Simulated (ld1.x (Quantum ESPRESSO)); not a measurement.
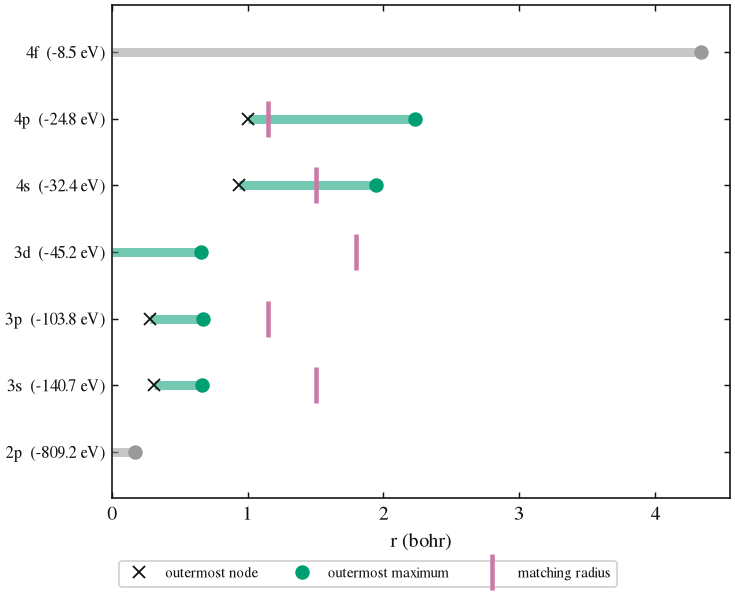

Outer shells of the all-electron reference atom: each bar runs from the outermost node (or the nucleus) to the outermost maximum of u(r); the tick is the radius chosen for the pseudo-wave. Shells without a tick have no pseudo-wave of their own. Levels, nodes and maxima are from ld1.x, scalar-relativistic.

- Radii against the shells: 3s: 1.50 bohr, outside the maximum; 3p: 1.15 bohr, outside the maximum; 3d: 1.80 bohr, outside the maximum; 4s: 1.50 bohr, between node and maximum; 4p: 1.15 bohr, between node and maximum. The s channel couldn't be tested for ghost states or cutoffs, since the overlap operator isn't positive definite there.

Pseudopotential generation, with input and output: Co

- system: cobalt (Co, Z = 27), core [Ne], reference valence 3s2 3p6 3d6 4s0 4p0 (an ion of charge +3), valence charge 17.
- method: PAW potential, PBE, scalar-relativistic, made with ld1.x (Quantum ESPRESSO) 7.5

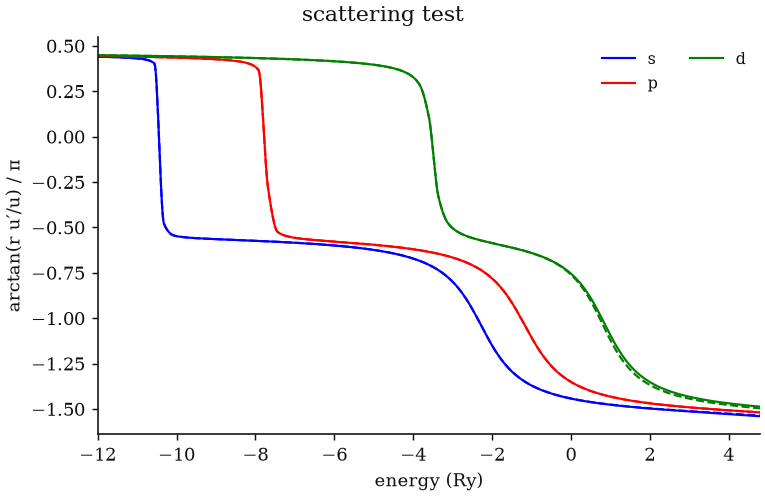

Unwrapped phase arctan(r u′/u) in units of π against energy, all-electron (solid) and pseudo (dashed); the pseudo phase is matched to the all-electron one at the reference energy. Here u = r R(r). A near-vertical step is a level narrower than the spacing of the points behind the curves.

- First channel to depart above its reference energy: the d channel: its phase error passes 0.05 rad 3.8 Ry above its reference energy, while s stays within 0.05 rad to the top of the range.
- Range over which the phases agree within 0.05 rad: s: over the whole range drawn; p: over the whole range drawn; d: up to about 0.5 Ry. The potential isn't sound: its overlap operator has a negative eigenvalue, -0.048.

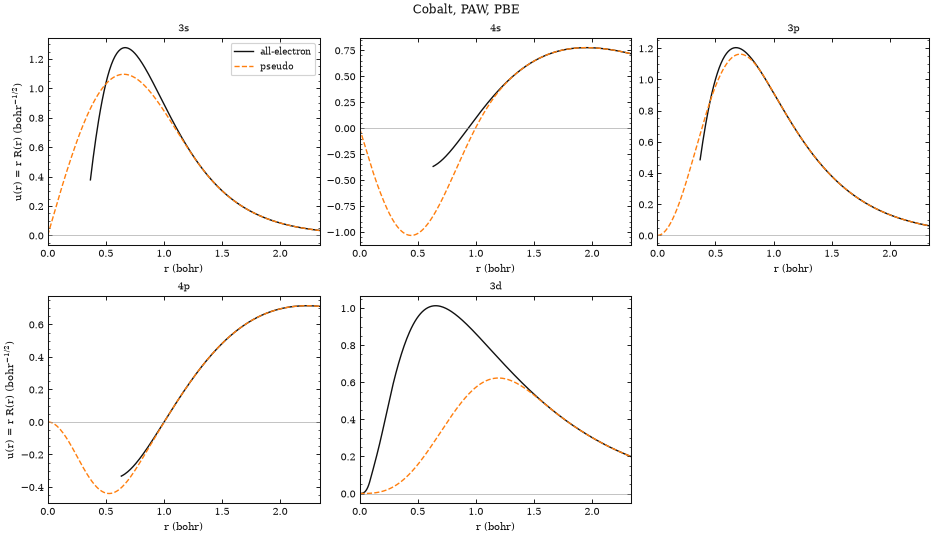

Pseudo-waves (dashed) against the all-electron radial functions (solid). The innermost oscillations of some all-electron curves aren't drawn. Reference configuration 3s2 3p6 3d6 4s0 4p0.

- Matching radii: 3s at 1.50 bohr; 4s at 1.50 bohr; 3p at 1.15 bohr; 4p at 1.15 bohr; 3d at 1.80 bohr. The curves merge smoothly, so the plot gives these only roughly.
- Nodes of the pseudo-waves: 3s has no node; 4s has a node at about 1.0 bohr; 3p has no node; 4p has a node at about 1.0 bohr; 3d has no node. A node in 4s and 4p is allowed, since a lower shell of the same l is also in the valence.

These pictures come from the run below.

Input:
```
 &input
   title='Co', zed=27., rel=1, dft='PBE', iswitch=3,
   config='[Ar] 3d6 4s0 4p0',
   nld=3, rlderiv=1.95, eminld=-12.0, emaxld=5.0, deld=0.04
 /
 &inputp
   pseudotype=3, lpaw=.true., tm=.true., lloc=-1, rcloc=1.35,
   nlcc=.true., new_core_ps=.true., rcore=0.75,
   which_augfun='BESSEL', rmatch_augfun=1.00,
   file_pseudopw='Co.UPF', file_wfcaegen='ae.wfc', file_wfcncgen='nc.wfc', file_beta='beta', file_chi='chi', file_wfcusgen='us.wfc'
 /
6
3S  1  0   2.00   0.00  1.40  1.50  0.0
4S  2  0   0.00   0.00  1.40  1.50  0.0
3P  2  1   6.00   0.00  1.10  1.15  0.0
4P  3  1   0.00   0.00  1.10  1.15  0.0
3D  3  2   6.00   0.00  1.45  1.80  0.0
3D  3  2   0.00  -2.45  1.45  1.80  0.0
 &test
   configts(1)='3s2 3p6 3d6 4s0 4p0'
 /
```

Input of the test run:
```
 &input
   title='Co', zed=27., rel=1, dft='PBE', iswitch=2,
   config='[Ar] 3d6 4s0 4p0'
 /
 &test
   file_pseudo='Co.UPF', nconf=8,
   configts(1)='3s2 3p6 3d6 4s0 4p0',
   configts(2)='3s2 3p6 3d7 4s2 4p0',
   configts(3)='3s2 3p6 3d7 4s1 4p0',
   configts(4)='3s2 3p6 3d7 4s0 4p0',
   configts(5)='3s2 3p6 3d8 4s1 4p0',
   configts(6)='3s2 3p6 3d7 4s0 4p1',
   configts(7)='3s2 3p6 3d5 4s0 4p0',
   configts(8)='3s2 3p6 3d7.5 4s1.5 4p0'
 /
```

Run as:
```bash
ld1.x < Co.in > Co.out
```

The program's output:
```
     Program LD1 v.7.5
     --------------------------- All-electron run ----------------------------

     Co
     scalar relativistic calculation

     atomic number is 27.00
     dft =PBE   lsd =0 sic =0 latt =0  beta=0.20 tr2=1.0E-14
     Exchange-correlation= PBE
                           (   1   4   3   4   0   0   0)
     mesh =1193 r(mesh) =  99.89935 a.u. xmin = -7.00 dx = 0.01250
     1 Ry =  13.60569312 eV, c = 137.03599908

     n l     nl                  e(Ry)          e(Ha)          e(eV)
     1 0     1S 1( 2.00)      -560.9633      -280.4816     -7632.2941
     2 0     2S 1( 2.00)       -68.9644       -34.4822      -938.3089
     2 1     2P 1( 6.00)       -59.4775       -29.7388      -809.2332
     3 0     3S 1( 2.00)       -10.3448        -5.1724      -140.7477
     3 1     3P 1( 6.00)        -7.6264        -3.8132      -103.7622
     3 2     3D 1( 6.00)        -3.3197        -1.6598       -45.1663
     4 0     4S 1( 0.00)        -2.3815        -1.1907       -32.4014
     4 1     4P 1( 0.00)        -1.8234        -0.9117       -24.8088

     final scf error:  3.0E-15 reached in  21 iterations

     Etot =   -2781.761040 Ry,   -1390.880520 Ha,  -37847.787048 eV

     Ekin =    2817.856825 Ry,    1408.928412 Ha,   38338.895223 eV
     Encl =   -6596.433992 Ry,   -3298.216996 Ha,  -89749.056603 eV
     Eh   =    1113.407850 Ry,     556.703925 Ha,   15148.685525 eV
     Exc  =    -116.591722 Ry,     -58.295861 Ha,   -1586.311193 eV

     normalization and overlap integrals

     s(1S/1S) =  1.000000  <r> =   0.0562  <r2> =    0.0042  r(max) =   0.0366
     s(2S/2S) =  1.000000  <r> =   0.2554  <r2> =    0.0770  r(max) =   0.2131
     s(2P/2P) =  1.000000  <r> =   0.2250  <r2> =    0.0622  r(max) =   0.1723
     s(3S/3S) =  1.000000  <r> =   0.7682  <r2> =    0.6803  r(max) =   0.6648
     s(3P/3P) =  1.000000  <r> =   0.8052  <r2> =    0.7621  r(max) =   0.6731
     s(3D/3D) =  1.000000  <r> =   0.9402  <r2> =    1.1175  r(max) =   0.6565
     s(4S/4S) =  1.000000  <r> =   2.1901  <r2> =    5.4071  r(max) =   1.9477
     s(4P/4P) =  1.000000  <r> =   2.5119  <r2> =    7.1377  r(max) =   2.2348

     ------------------------ End of All-electron run ------------------------

     --------------------- Generating PAW atomic setup --------------------

      Generating local potential from pseudized AE potential:
      Matching radius rcloc =   1.3500

      Local pseudo, rcloc= 1.355 Estimated cut-off energy=    12.62 Ry

      Computing core charge for nlcc:

       r > 0.75 : true rho core
      Core charge pseudized with two Bessel functions
      Integrated core pseudo-charge :   0.51
      Wfc-us  3S rcutus= 1.498  Estimated cut-off energy=    25.15 Ry
      Wfc-us  4S rcutus= 1.498  Estimated cut-off energy=    52.31 Ry
      Wfc-us  3P rcutus= 1.138  Estimated cut-off energy=    63.57 Ry
      Wfc-us  4P rcutus= 1.138  Estimated cut-off energy=   112.64 Ry
      Wfc-us  3D rcutus= 1.785  Estimated cut-off energy=    37.56 Ry
      Wfc-us  3D rcutus= 1.785  Estimated cut-off energy=    62.99 Ry

     Required augmentation: BESSEL   radius:    1.000000
     Suggested rho cutoff for augmentation:  98.46 Ry

     Estimated PAW energy = -371.582361 Ryd

     The PAW screened D coefficients
    -0.80417     4.59027     0.00000     0.00000     0.00000     0.00000
     4.59027     3.41737     0.00000     0.00000     0.00000     0.00000
     0.00000     0.00000    -3.69538    -0.90052     0.00000     0.00000
     0.00000     0.00000    -0.90052    -0.47686     0.00000     0.00000
     0.00000     0.00000     0.00000     0.00000    -2.99453    -1.50613
     0.00000     0.00000     0.00000     0.00000    -1.50613    -1.27126

     The PAW descreened D coefficients (US)
     2.57282    -1.34747     0.00000     0.00000     0.00000     0.00000
    -1.34747    -3.40984     0.00000     0.00000     0.00000     0.00000
     0.00000     0.00000    -1.66640    -1.18855     0.00000     0.00000
     0.00000     0.00000    -1.18855    -0.90886     0.00000     0.00000
     0.00000     0.00000     0.00000     0.00000    10.51326     3.82532
     0.00000     0.00000     0.00000     0.00000     3.82532    -0.16207

     ------------------- End of pseudopotential generation -------------------

     --------------------------- All-electron run ----------------------------

     Co
     scalar relativistic calculation

     atomic number is 27.00
     dft = SLA  PW   PBX  PBC   lsd =0 sic =0 latt =0  beta=0.20 tr2=1.0E-14
     Exchange-correlation=  SLA  PW   PBX  PBC
                           (   1   4   3   4   0   0   0)
     mesh =1193 r(mesh) =  99.89935 a.u. xmin = -7.00 dx = 0.01250
     1 Ry =  13.60569312 eV, c = 137.03599908

     n l     nl                  e(Ry)          e(Ha)          e(eV)
     1 0     1S 1( 2.00)      -560.9633      -280.4816     -7632.2941
     2 0     2S 1( 2.00)       -68.9644       -34.4822      -938.3089
     2 1     2P 1( 6.00)       -59.4775       -29.7388      -809.2332
     3 0     3S 1( 2.00)       -10.3448        -5.1724      -140.7477
     3 1     3P 1( 6.00)        -7.6264        -3.8132      -103.7622
     3 2     3D 1( 6.00)        -3.3197        -1.6598       -45.1663
     4 0     4S 1( 0.00)        -2.3815        -1.1907       -32.4014
     4 1     4P 1( 0.00)        -1.8234        -0.9117       -24.8088

     final scf error:  3.0E-15 reached in  21 iterations

     Etot =   -2781.761040 Ry,   -1390.880520 Ha,  -37847.787048 eV

     Ekin =    2817.856825 Ry,    1408.928412 Ha,   38338.895223 eV
     Encl =   -6596.433992 Ry,   -3298.216996 Ha,  -89749.056603 eV
     Eh   =    1113.407850 Ry,     556.703925 Ha,   15148.685525 eV
     Exc  =    -116.591722 Ry,     -58.295861 Ha,   -1586.311193 eV

     normalization and overlap integrals

     s(1S/1S) =  1.000000  <r> =   0.0562  <r2> =    0.0042  r(max) =   0.0366
     s(2S/2S) =  1.000000  <r> =   0.2554  <r2> =    0.0770  r(max) =   0.2131
     s(2P/2P) =  1.000000  <r> =   0.2250  <r2> =    0.0622  r(max) =   0.1723
     s(3S/3S) =  1.000000  <r> =   0.7682  <r2> =    0.6803  r(max) =   0.6648
     s(3P/3P) =  1.000000  <r> =   0.8052  <r2> =    0.7621  r(max) =   0.6731
     s(3D/3D) =  1.000000  <r> =   0.9402  <r2> =    1.1175  r(max) =   0.6565
     s(4S/4S) =  1.000000  <r> =   2.1901  <r2> =    5.4071  r(max) =   1.9477
     s(4P/4P) =  1.000000  <r> =   2.5119  <r2> =    7.1377  r(max) =   2.2348

     ------------------------ End of All-electron run ------------------------

     Computing logarithmic derivative in   1.95998
     Computing logarithmic derivative in   1.95998
     Computing the partial wave expansion
     R is outside the sphere for l=    0 j= 0.00
     R is outside the sphere for l=    0 j= 0.00
     R is outside the sphere for l=    1 j= 0.00
     R is outside the sphere for l=    1 j= 0.00
     R is outside the sphere for l=    2 j= 0.00
     R is outside the sphere for l=    2 j= 0.00

     ---------------------- Testing the pseudopotential ----------------------

     Co
     scalar relativistic calculation

     atomic number is 27.00   valence charge is 17.00
     dft = SLA  PW   PBX  PBC   lsd =0 sic =0 latt =0  beta=0.20 tr2=1.0E-14
     mesh =1193 r(mesh) =  99.89935 xmin = -7.00 dx = 0.01250

     n l     nl             e AE (Ry)        e PS (Ry)    De AE-PS (Ry)
     1 0     3S   1( 2.00)      -10.34477      -10.34476       -0.00000
     2 1     3P   1( 6.00)       -7.62638       -7.62638        0.00000
     3 2     3D   1( 6.00)       -3.31966       -3.31966        0.00000
     2 0     4S   1( 0.00)       -2.38146       -2.38146        0.00000
     3 1     4P   1( 0.00)       -1.82341       -1.82340       -0.00002

     eps = 6.2E-17  iter =  4

     Etot =   -2781.761040 Ry,   -1390.880520 Ha,  -37847.787048 eV
     Etotps =  -371.582354 Ry,    -185.791177 Ha,   -5055.635473 eV

     Ekin =     323.159742 Ry,     161.579871 Ha,    4396.812284 eV
     Encl =    -786.824416 Ry,    -393.412208 Ha,  -10705.291539 eV
     Ehrt =     208.674044 Ry,     104.337022 Ha,    2839.155005 eV
     Ecxc =    -116.591724 Ry,     -58.295862 Ha,   -1586.311222 eV
     (Ecc =      -0.790977 Ry,      -0.395488 Ha,     -10.761786 eV)

     ---------------------- End of pseudopotential test ----------------------
```

Output of the test run (extracts):
```
     ---------------------- Testing the pseudopotential ----------------------

     Co
     scalar relativistic calculation

     atomic number is 27.00   valence charge is 17.00
     dft =SLA  PW   PBX  PBC   lsd =0 sic =0 latt =0  beta=0.20 tr2=1.0E-14
     mesh =1193 r(mesh) =  99.89935 xmin = -7.00 dx = 0.01250

     n l     nl             e AE (Ry)        e PS (Ry)    De AE-PS (Ry)
     1 0     3S   1( 2.00)      -10.34477      -10.34476       -0.00000
     2 1     3P   1( 6.00)       -7.62638       -7.62638        0.00000
     3 2     3D   1( 6.00)       -3.31966       -3.31966        0.00000
     2 0     4S   1( 0.00)       -2.38146       -2.38146        0.00000
     3 1     4P   1( 0.00)       -1.82341       -1.82340       -0.00002

     eps = 6.2E-17  iter =  4

     Etot =   -2781.761040 Ry,   -1390.880520 Ha,  -37847.787048 eV
     Etotps =  -371.582354 Ry,    -185.791177 Ha,   -5055.635473 eV

     Ekin =     323.159742 Ry,     161.579871 Ha,    4396.812284 eV
     Encl =    -786.824416 Ry,    -393.412208 Ha,  -10705.291539 eV
     Ehrt =     208.674044 Ry,     104.337022 Ha,    2839.155005 eV
     Ecxc =    -116.591724 Ry,     -58.295862 Ha,   -1586.311222 eV
     (Ecc =      -0.790977 Ry,      -0.395488 Ha,     -10.761786 eV)

     ---------------------- End of pseudopotential test ----------------------
```

Key numbers:

- outcome: generated, but the overlap operator is not positive, so unusable
- configuration tests: test run stopped at test 1 of 7 (negative rho)
- lowest eigenvalue of the overlap operator S in a Bessel basis (separate test): -0.048 (s channel); it is negative, so in a basis up to 400 Ry S is not positive definite
- range over which the phases arctan(r u′/u) at the test radius agree within 0.05 rad (a looser test near the poles than one of phase shifts): s: over the whole range computed; p: over the whole range computed; d: up to about 0.5 Ry
- hardware: 1 CPU thread, shared host
- wall time: 1.2 s

Remarks:

The s channel couldn't be tested for ghost states or cutoffs, since the overlap operator isn't positive definite there.
